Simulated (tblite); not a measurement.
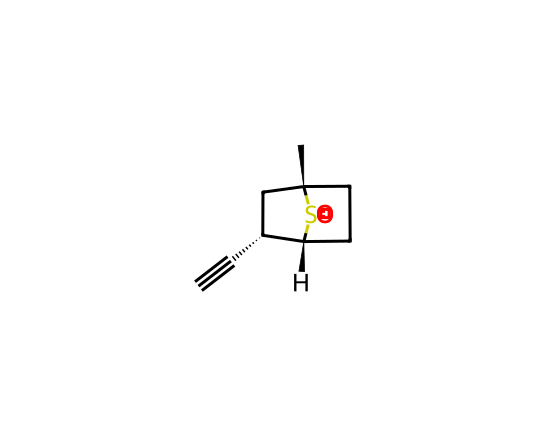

Figure made from data computed with tblite.

Write the SMILES.

Answer. C#C[C@@H]1C[C@]2(C)CC[C@H]1S2(=O)=O

Give the formula, hydrogens included.

Answer. C9H12O2S.

An optimisation with GFN2-xTB gave a structure of which point group?

Answer. C1.

Run time: the GFN2-xTB harmonic vibrations run behind this (24 atoms in its input) took 5.6 s of wall time on 2 threads of Intel Xeon at 2.5 GHz, with a peak memory of 0.18 GiB. The host was shared with other jobs.
